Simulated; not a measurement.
## BSiNH$_{5}$OF: nudged elastic band (part 1 of 2)

BSiNH$_{5}$OF, computed with UKS B3LYP-D4/def2-SVP.

The run did not end well. It belongs to a series of runs on one base structure; here: band between the two ends.

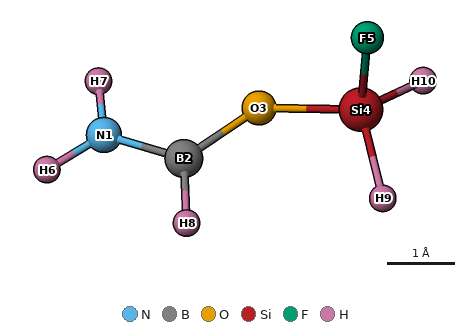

Figure 1. The starting structure (ball-and-stick view, seen at a tilt; atoms are numbered from 1 in the order of the input). Bond lengths as drawn: B–H 1.21 Å, B–N 1.40 Å, B–O 1.38 Å, F–Si 1.62 Å, H–N 1.01 Å, H–Si 1.48 Å and O–Si 1.65 Å.

### Input
```yaml
crystal:
  periodic: [false, false, false]
  atoms:
    - { symbol: "N", position_ang: [-1.914969, -0.975728, 0.240197] }
    - { symbol: B, position_ang: [-0.572665, -0.641389, 0.430641] }
    - { symbol: O, position_ang: [0.036355, 0.236898, -0.443179] }
    - { symbol: Si, position_ang: [1.525108, 0.946768, -0.487025] }
    - { symbol: F, position_ang: [1.42407, 2.42284, 0.182261] }
    - { symbol: H, position_ang: [-2.411045, -1.615293, 0.846522] }
    - { symbol: H, position_ang: [-2.472564, -0.585986, -0.512465] }
    - { symbol: H, position_ang: [0.04513, -1.129174, 1.35257] }
    - { symbol: H, position_ang: [2.512883, 0.165459, 0.298974] }
    - { symbol: H, position_ang: [1.910796, 1.124505, -1.905495] }
magnetization:
  spin_polarized: true
basis:
  gaussian: { orbitals: def2-SVP }
hamiltonian:
  xc: b3lyp
  dispersion: d4
neb:
  order_check: false
  images: 5
  f_tol: 0.05
  max_iterations: 57
  final_atoms:
    - { symbol: "N", position_ang: [-1.73817679, -1.02956775, 0.33657221] }
    - { symbol: B, position_ang: [-0.17417375, -0.5129961, 0.86505022] }
    - { symbol: O, position_ang: [0.27647435, 0.09000593, -0.27898476] }
    - { symbol: Si, position_ang: [1.70450221, 0.95249387, -0.39427822] }
    - { symbol: F, position_ang: [1.34634632, 2.5246003, -0.21229201] }
    - { symbol: H, position_ang: [-1.85034419, -2.0131672, 0.59956754] }
    - { symbol: H, position_ang: [-2.41450119, -0.50048469, 0.89857041] }
    - { symbol: H, position_ang: [-1.95317469, -0.90240483, -0.66848341] }
    - { symbol: H, position_ang: [2.69015791, 0.57181362, 0.63771283] }
    - { symbol: H, position_ang: [2.19598882, 0.76860685, -1.78043381] }
  initial_path:
    images:
      - { positions_ang: [[-1.914969, -0.975728, 0.240197], [-0.572665, -0.641389, 0.430641], [0.036355, 0.236898, -0.443179], [1.525108, 0.946768, -0.487025], [1.42407, 2.42284, 0.182261], [-2.411045, -1.615293, 0.846522], [-2.472564, -0.585986, -0.512465], [0.04513, -1.129174, 1.35257], [2.512883, 0.165459, 0.298974], [1.910796, 1.124505, -1.905495]] }
      - { positions_ang: [[-1.80481374, -0.82651654, 0.30487118], [-0.44281702, -0.73648239, 0.41054498], [0.22296999, -0.05480287, -0.57076178], [1.51586469, 0.92092103, -0.49134485], [1.04928218, 2.31666988, -0.03662692], [-2.34359364, -1.5208457, 0.75319577], [-2.22111426, -0.35525371, 0.08571459], [-0.3592608, -1.29917857, 0.85368266], [2.39197418, 0.38110018, 0.47661585], [2.07460742, 1.1232887, -1.78289047]] }
      - { positions_ang: [[-1.69465849, -0.67730508, 0.36954536], [-0.31296904, -0.83157578, 0.39044896], [0.40958497, -0.34650374, -0.69834456], [1.50662139, 0.89507405, -0.49566471], [0.67449437, 2.21049976, -0.25551484], [-2.27614228, -1.4263984, 0.65986954], [-1.96966452, -0.12452142, 0.68389418], [-0.7636516, -1.46918315, 0.35479531], [2.27106537, 0.59674137, 0.6542577], [2.23841884, 1.12207239, -1.66028594]] }
      - { positions_ang: [[-1.58450323, -0.52809362, 0.43421954], [-0.18312106, -0.92666918, 0.37035293], [0.59619996, -0.63820461, -0.82592734], [1.49737808, 0.86922708, -0.49998456], [0.29970655, 2.10432964, -0.47440276], [-2.20869092, -1.3319511, 0.56654331], [-1.71821478, 0.10621086, 1.28207377], [-1.1680424, -1.63918772, -0.14409203], [2.15015655, 0.81238255, 0.83189955], [2.40223026, 1.12085609, -1.53768141]] }
      - { positions_ang: [[-1.63572775, -0.69525166, 0.40167043], [-0.18013862, -0.78877815, 0.53525203], [0.48962475, -0.39546776, -0.64361314], [1.56641946, 0.89698267, -0.46474911], [0.64858647, 2.24441986, -0.38703251], [-2.08924201, -1.55902313, 0.57755138], [-1.95031025, -0.09602099, 1.15423931], [-1.42975317, -1.39359343, -0.31888916], [2.330157, 0.73219291, 0.76717064], [2.33348311, 1.00343968, -1.61859888]] }
      - { positions_ang: [[-1.68695227, -0.86240971, 0.36912132], [-0.17715619, -0.65088713, 0.70015112], [0.38304955, -0.15273091, -0.46129895], [1.63546083, 0.92473827, -0.42951366], [0.99746639, 2.38451008, -0.29966226], [-1.9697931, -1.78609517, 0.58855946], [-2.18240572, -0.29825284, 1.02640486], [-1.69146393, -1.14799913, -0.49368629], [2.51015745, 0.65200327, 0.70244174], [2.26473597, 0.88602326, -1.69951634]] }
      - { positions_ang: [[-1.73817679, -1.02956775, 0.33657221], [-0.17417375, -0.5129961, 0.86505022], [0.27647435, 0.09000593, -0.27898476], [1.70450221, 0.95249387, -0.39427822], [1.34634632, 2.5246003, -0.21229201], [-1.85034419, -2.0131672, 0.59956754], [-2.41450119, -0.50048469, 0.89857041], [-1.95317469, -0.90240483, -0.66848341], [2.69015791, 0.57181362, 0.63771283], [2.19598882, 0.76860685, -1.78043381]] }
```

Hardware: 2 threads of Intel Xeon @ 2.50GHz (Skylake/Cascade Lake), 16 GiB of memory available, shared host.

Launch command:
```bash
dft run input.yaml --threads 2 --pin off --max-ram 3072MiB --backend cpu --events-out ev --progress --plain --runs-dir out
```

### The program's output
```
Engine: dft, x86_64-unknown-linux-gnu
Functional definition: B3LYP
  parameter a0 = 0.2
  parameter ax = 0.72
  parameter ac = 0.81
  exchange = (1 - a0 - ax)*slater_x + ax*b88_x + a0*exact_x
  correlation = (1 - ac)*vwn_rpa_c + ac*lyp_c
1043 factors; integrals over basis functions are off by at most 4.3e-4 eV
mean field evaluation 1: about -14878.1723 eV, gradient 5.0e1 eV
mean field evaluation 2: about -14863.4805 eV, gradient 7.9e1 eV
mean field evaluation 4: about -14887.2243 eV, gradient 4.3e0 eV
mean field evaluation 8: about -14887.3168 eV, gradient 4.3e-2 eV
mean field evaluation 16: about -14887.3168 eV, gradient 1.4e-5 eV
mean field -14887.31678279 eV, -547.0988007819 hartree, gradient 1.4e-5 eV, S^2 0.000000; 0 other end points of the search recorded, 0 dependent functions left out
the calculation of the forces begins
reference -14887.31704851 eV, -547.0988105466 hartree; 24, 24 occupied and 75, 75 virtual orbitals, 1043 factors
1044 factors; integrals over basis functions are off by at most 8.7e-4 eV
mean field evaluation 32: about -14883.5686 eV, gradient 1.2e-5 eV
mean field -14883.56863836 eV, -546.9610590147 hartree, gradient 1.2e-5 eV, S^2 0.000000; 1 other end points of the search recorded, 0 dependent functions left out
[... from here on the field's lines of each further geometry are left out, up to the last ...]
NEB iter   1: max|band force component| = 4.407e1 eV/Å  barrier→ = 16.2846 eV  barrier← = 12.5498 eV  Δτ_max = 0.1965 Å  (449 SCF iters)
NEB iter   2: max|band force component| = 1.892e1 eV/Å  barrier→ = 7.0925 eV  barrier← = 3.3576 eV  Δτ_max = 0.2000 Å  (290 SCF iters)
NEB iter   3: max|band force component| = 1.250e1 eV/Å  barrier→ = 5.5584 eV  barrier← = 1.8236 eV  Δτ_max = 0.2000 Å  (182 SCF iters)
NEB iter   4: max|band force component| = 6.392e0 eV/Å  barrier→ = 4.6195 eV  barrier← = 0.8847 eV  Δτ_max = 0.2000 Å  (187 SCF iters)
NEB iter   5: max|band force component| = 3.706e0 eV/Å  barrier→ = 4.3804 eV  barrier← = 0.6456 eV  Δτ_max = 0.2000 Å  (181 SCF iters)
NEB iter   6: max|band force component| = 1.907e0 eV/Å  barrier→ = 4.1212 eV  barrier← = 0.3863 eV  Δτ_max = 0.1884 Å  (180 SCF iters)
NEB iter   7: max|band force component| = 9.155e-1 eV/Å  barrier→ = 4.0145 eV  barrier← = 0.2796 eV  Δτ_max = 0.1771 Å  (173 SCF iters)
NEB iter   8: max|band force component| = 1.898e0 eV/Å  barrier→ = 3.9246 eV  barrier← = 0.1897 eV  Δτ_max = 0.0906 Å  (178 SCF iters)
NEB iter   9: max|band force component| = 7.717e-1 eV/Å  barrier→ = 3.8711 eV  barrier← = 0.1362 eV  Δτ_max = 0.1797 Å  (163 SCF iters)
NEB iter  10: max|band force component| = 6.447e-1 eV/Å  barrier→ = 3.8447 eV  barrier← = 0.1099 eV  Δτ_max = 0.1765 Å  (163 SCF iters)
NEB iter  11: max|band force component| = 4.620e-1 eV/Å  barrier→ = 3.8213 eV  barrier← = 0.0865 eV  CI = image 5  Δτ_max = 0.1805 Å  (159 SCF iters)
NEB iter  12: max|band force component| = 4.793e-1 eV/Å  barrier→ = 3.8038 eV  barrier← = 0.0690 eV  CI = image 5  Δτ_max = 0.0895 Å  (160 SCF iters)
NEB iter  13: max|band force component| = 2.357e-1 eV/Å  barrier→ = 3.7973 eV  barrier← = 0.0624 eV  CI = image 5  Δτ_max = 0.1785 Å  (160 SCF iters)
NEB iter  14: max|band force component| = 3.875e-1 eV/Å  barrier→ = 3.7776 eV  barrier← = 0.0428 eV  CI = image 5  Δτ_max = 0.0896 Å  (162 SCF iters)
NEB iter  15: max|band force component| = 4.610e-1 eV/Å  barrier→ = 3.7694 eV  barrier← = 0.0345 eV  CI = image 5  Δτ_max = 0.0450 Å  (161 SCF iters)
NEB iter  16: max|band force component| = 2.173e-1 eV/Å  barrier→ = 3.7686 eV  barrier← = 0.0338 eV  CI = image 5  Δτ_max = 0.0912 Å  (156 SCF iters)
NEB iter  17: max|band force component| = 6.817e-1 eV/Å  barrier→ = 3.7736 eV  barrier← = 0.0387 eV  CI = image 5  Δτ_max = 0.0449 Å  (158 SCF iters)
NEB iter  18: max|band force component| = 2.500e-1 eV/Å  barrier→ = 3.7749 eV  barrier← = 0.0400 eV  CI = image 5  Δτ_max = 0.0888 Å  (162 SCF iters)
NEB iter  19: max|band force component| = 2.394e-1 eV/Å  barrier→ = 3.7778 eV  barrier← = 0.0429 eV  CI = image 5  Δτ_max = 0.0894 Å  (159 SCF iters)
NEB iter  20: max|band force component| = 1.884e-1 eV/Å  barrier→ = 3.7768 eV  barrier← = 0.0419 eV  CI = image 5  Δτ_max = 0.0899 Å  (159 SCF iters)
NEB iter  21: max|band force component| = 6.997e-1 eV/Å  barrier→ = 3.7768 eV  barrier← = 0.0420 eV  CI = image 5  Δτ_max = 0.0450 Å  (158 SCF iters)
NEB iter  22: max|band force component| = 1.439e-1 eV/Å  barrier→ = 3.7734 eV  barrier← = 0.0386 eV  CI = image 5  Δτ_max = 0.0900 Å  (165 SCF iters)
NEB iter  23: max|band force component| = 1.937e-1 eV/Å  barrier→ = 3.7737 eV  barrier← = 0.0388 eV  CI = image 5  Δτ_max = 0.0448 Å  (158 SCF iters)
NEB iter  24: max|band force component| = 1.700e-1 eV/Å  barrier→ = 3.7740 eV  barrier← = 0.0391 eV  CI = image 5  Δτ_max = 0.0450 Å  (163 SCF iters)
NEB iter  25: max|band force component| = 2.349e-1 eV/Å  barrier→ = 3.7754 eV  barrier← = 0.0406 eV  CI = image 5  Δτ_max = 0.0449 Å  (162 SCF iters)
NEB iter  26: max|band force component| = 2.186e-1 eV/Å  barrier→ = 3.7761 eV  barrier← = 0.0412 eV  CI = image 5  Δτ_max = 0.0449 Å  (162 SCF iters)
NEB iter  27: max|band force component| = 2.273e-1 eV/Å  barrier→ = 3.7756 eV  barrier← = 0.0407 eV  CI = image 5  Δτ_max = 0.0449 Å  (161 SCF iters)
NEB iter  28: max|band force component| = 2.658e-1 eV/Å  barrier→ = 3.7747 eV  barrier← = 0.0399 eV  CI = image 5  Δτ_max = 0.0898 Å  (160 SCF iters)
NEB iter  29: max|band force component| = 9.606e-2 eV/Å  barrier→ = 3.7738 eV  barrier← = 0.0390 eV  CI = image 5  Δτ_max = 0.1262 Å  (158 SCF iters)
NEB iter  30: max|band force component| = 1.321e-1 eV/Å  barrier→ = 3.7719 eV  barrier← = 0.0370 eV  CI = image 5  Δτ_max = 0.0635 Å  (156 SCF iters)
NEB iter  31: max|band force component| = 1.189e-1 eV/Å  barrier→ = 3.7698 eV  barrier← = 0.0350 eV  CI = image 5  Δτ_max = 0.0634 Å  (155 SCF iters)
NEB iter  32: max|band force component| = 9.835e-2 eV/Å  barrier→ = 3.7673 eV  barrier← = 0.0324 eV  CI = image 5  Δτ_max = 0.0632 Å  (160 SCF iters)
NEB iter  33: max|band force component| = 1.350e-1 eV/Å  barrier→ = 3.7654 eV  barrier← = 0.0306 eV  CI = image 5  Δτ_max = 0.0317 Å  (161 SCF iters)
NEB iter  34: max|band force component| = 7.418e-2 eV/Å  barrier→ = 3.7649 eV  barrier← = 0.0300 eV  CI = image 5  Δτ_max = 0.0317 Å  (154 SCF iters)
NEB iter  35: max|band force component| = 9.562e-2 eV/Å  barrier→ = 3.7644 eV  barrier← = 0.0296 eV  CI = image 5  Δτ_max = 0.0159 Å  (156 SCF iters)
NEB iter  36: max|band force component| = 7.576e-2 eV/Å  barrier→ = 3.7643 eV  barrier← = 0.0294 eV  CI = image 5  Δτ_max = 0.0159 Å  (157 SCF iters)
NEB iter  37: max|band force component| = 7.442e-2 eV/Å  barrier→ = 3.7644 eV  barrier← = 0.0295 eV  CI = image 5  Δτ_max = 0.0159 Å  (156 SCF iters)
NEB iter  38: max|band force component| = 6.804e-2 eV/Å  barrier→ = 3.7647 eV  barrier← = 0.0298 eV  CI = image 5  Δτ_max = 0.0319 Å  (158 SCF iters)
NEB iter  39: max|band force component| = 8.548e-2 eV/Å  barrier→ = 3.7652 eV  barrier← = 0.0303 eV  CI = image 5  Δτ_max = 0.0318 Å  (155 SCF iters)
NEB iter  40: max|band force component| = 6.353e-2 eV/Å  barrier→ = 3.7651 eV  barrier← = 0.0303 eV  CI = image 5  Δτ_max = 0.0318 Å  (161 SCF iters)
NEB iter  41: max|band force component| = 8.686e-2 eV/Å  barrier→ = 3.7661 eV  barrier← = 0.0312 eV  CI = image 5  Δτ_max = 0.0159 Å  (162 SCF iters)
NEB iter  42: max|band force component| = 5.827e-2 eV/Å  barrier→ = 3.7665 eV  barrier← = 0.0316 eV  CI = image 5  Δτ_max = 0.0318 Å  (132 SCF iters)
NEB iter  43: max|band force component| = 8.357e-2 eV/Å  barrier→ = 3.7673 eV  barrier← = 0.0324 eV  CI = image 5  Δτ_max = 0.0637 Å  (161 SCF iters)
NEB iter  44: max|band force component| = 1.301e-1 eV/Å  barrier→ = 3.7688 eV  barrier← = 0.0340 eV  CI = image 5  Δτ_max = 0.0636 Å  (159 SCF iters)
NEB iter  45: max|band force component| = 1.451e-1 eV/Å  barrier→ = 3.7730 eV  barrier← = 0.0381 eV  CI = image 5  Δτ_max = 0.0637 Å  (158 SCF iters)
NEB iter  46: max|band force component| = 1.462e-1 eV/Å  barrier→ = 3.7696 eV  barrier← = 0.0347 eV  CI = image 5  Δτ_max = 0.0637 Å  (159 SCF iters)
NEB iter  47: max|band force component| = 1.788e-1 eV/Å  barrier→ = 3.7702 eV  barrier← = 0.0354 eV  CI = image 5  Δτ_max = 0.0640 Å  (159 SCF iters)
NEB iter  48: max|band force component| = 1.893e-1 eV/Å  barrier→ = 3.7711 eV  barrier← = 0.0363 eV  CI = image 5  Δτ_max = 0.0319 Å  (158 SCF iters)
NEB iter  49: max|band force component| = 1.591e-1 eV/Å  barrier→ = 3.7711 eV  barrier← = 0.0363 eV  CI = image 5  Δτ_max = 0.0159 Å  (161 SCF iters)
NEB iter  50: max|band force component| = 9.452e-2 eV/Å  barrier→ = 3.7709 eV  barrier← = 0.0360 eV  CI = image 5  Δτ_max = 0.0319 Å  (139 SCF iters)
NEB iter  51: max|band force component| = 2.082e-1 eV/Å  barrier→ = 3.7708 eV  barrier← = 0.0360 eV  CI = image 5  Δτ_max = 0.0159 Å  (160 SCF iters)
NEB iter  52: max|band force component| = 9.277e-2 eV/Å  barrier→ = 3.7707 eV  barrier← = 0.0358 eV  CI = image 5  Δτ_max = 0.0317 Å  (139 SCF iters)
NEB iter  53: max|band force component| = 7.740e-2 eV/Å  barrier→ = 3.7703 eV  barrier← = 0.0354 eV  CI = image 5  Δτ_max = 0.0634 Å  (163 SCF iters)
NEB iter  54: max|band force component| = 7.723e-2 eV/Å  barrier→ = 3.7701 eV  barrier← = 0.0352 eV  CI = image 5  Δτ_max = 0.1268 Å  (154 SCF iters)
NEB iter  55: max|band force component| = 1.553e-1 eV/Å  barrier→ = 3.7692 eV  barrier← = 0.0343 eV  CI = image 5  Δτ_max = 0.0634 Å  (157 SCF iters)
NEB iter  56: max|band force component| = 1.158e-1 eV/Å  barrier→ = 3.7676 eV  barrier← = 0.0327 eV  CI = image 5  Δτ_max = 0.0634 Å  (153 SCF iters)
the calculation of the forces begins
reference -14883.76451785 eV, -546.9682574532 hartree; 24, 24 occupied and 75, 75 virtual orbitals, 1044 factors
these checks for a lower state are left out or cut short: starts, cluster_reference, orbital_swaps, neighbouring_geometries, increment
1043 factors; integrals over basis functions are off by at most 1.4e-3 eV
mean field -14883.53019168 eV, -546.9596461253 hartree, gradient 2.4e-5 eV, S^2 0.000000; 0 other end points of the search recorded, 0 dependent functions left out
the calculation of the forces begins
reference -14883.53046881 eV, -546.9596563096 hartree; 24, 24 occupied and 75, 75 virtual orbitals, 1043 factors
NEB iter  57: max|band force component| = 9.265e-2 eV/Å  barrier→ = 3.7676 eV  barrier← = 0.0327 eV  CI = image 5  Δτ_max = 0.0635 Å  (157 SCF iters)
```

Cost: the B3LYP-D4/def2-SVP path search behind this (10 atoms in its input) lasted 21 min of wall time on 2 threads of Intel Xeon Platinum 8259CL (Skylake/Cascade Lake). The machine was shared, so the time is rough. The program was a development build.
